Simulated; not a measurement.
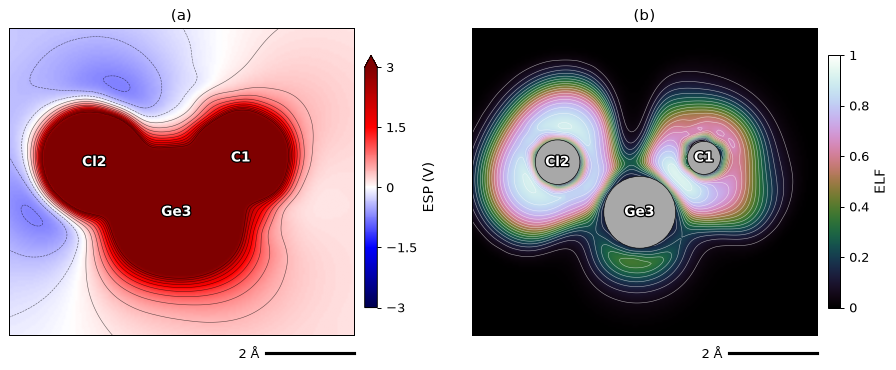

Figure. CH4ClGe (SMILES [CH2][GeH2][Cl]) (doublet). (a) molecular electrostatic potential; (b) electron localisation function on the plane of atoms C1, Ge3 and Cl2. Grey discs cover the atomic cores in the ELF map.

Geometry: B3LYP-D3(BJ)/def2-SVP.

Level of theory: isolated molecule in a Gaussian basis; Kohn-Sham density functional theory, functional PBE0.

| atom | x (Å) | y (Å) | z (Å) |
| --- | --- | --- | --- |
| C | -0.3204 | 0.0368 | -1.1345 |
| Cl | -1.1580 | -1.1442 | 1.8783 |
| Ge | -0.9035 | 0.6233 | 0.5990 |
| H | 0.7388 | -0.1222 | -1.3607 |
| H | -1.0336 | -0.2614 | -1.9095 |
| H | 0.1553 | 1.5026 | 1.2852 |
| H | -2.2785 | 1.3086 | 0.5320 |

### What do the fields say about this system?

- The plane passes through C, Cl and Ge nuclei.
- C–Ge (1.92 Å): the ELF peaks at about 0.90 in the valence shell of C, 0.7 Å from its nucleus, and is about 0.70 at the midpoint.
- Ge–Cl (2.20 Å): the ELF peaks at about 0.85 in the valence shell of Cl, 0.9 Å from its nucleus, and is about 0.70 at the midpoint.
- The ELF also peaks beside Cl2, away from the bonds: non-bonding electrons, paired or unpaired.
- Outside the dense part of the molecule the potential is most negative (−0.7 V) near Cl2.

Run time: the run behind this (7 atoms in its input) took 29 s of wall time on one thread of Intel Xeon at 2.5 GHz (Skylake/Cascade Lake). The command was `dft run input.yaml --threads 1 --pin off --max-ram 2610MiB --events-out events.jsonl --progress --plain --runs-dir runs`. The host was shared, so the time is rough. The program was a development build.
